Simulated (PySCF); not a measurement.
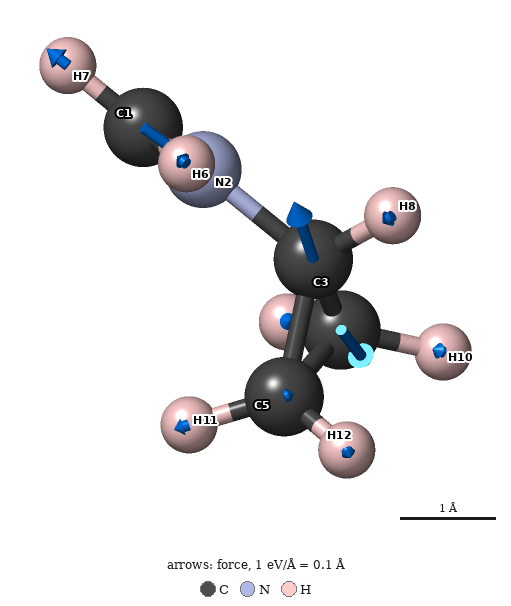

Starting geometry of C$_{4}$H$_{7}$N with the computed forces as blue arrows. A ball-and-stick model, seen from a free direction.

The start comes from MMFF94s. Its atoms were then displaced at random by about 0.03 Å.

Theory: PBE0-D3(BJ)/def2-SVP geometry optimisation, gas phase in PySCF 2.14.0, density-fitted response routines. 

**What follows when this structure is relaxed?**

It isn't relaxed: the largest force vector, on a C atom, is 8.99 eV/Å. The final displacements have little in common with the starting forces (cosine between the two patterns 0.15). An H atom moves most after the best rigid fit: 1.03 Å. Largest moves by element: H 1.03 Å, N 0.59 Å, C 0.33 Å. Among the contacts that change: C–C 1.343 → 1.506 Å, C–N 1.360 → 1.265 Å, C–N 1.502 → 1.410 Å, C–H 1.027 → 1.099 Å. Bond angles that change, for instance: H–C–H 103.9° → 115.2°, N–C–H 114.5° → 123.5°, C–C–H 123.2° → 115.9°. Among other motions, torsion angles change about C–N by about 60°. The energy falls by 34.1 kcal/mol in 10 geometry steps.

Run time: the PBE0-D3(BJ)/def2-SVP geometry optimisation behind this (12 atoms in its input) took 36 s (wall time) on one thread of Arm Neoverse V2, with a peak memory of 0.42 GiB. The host was shared with other jobs, which can slow a run.
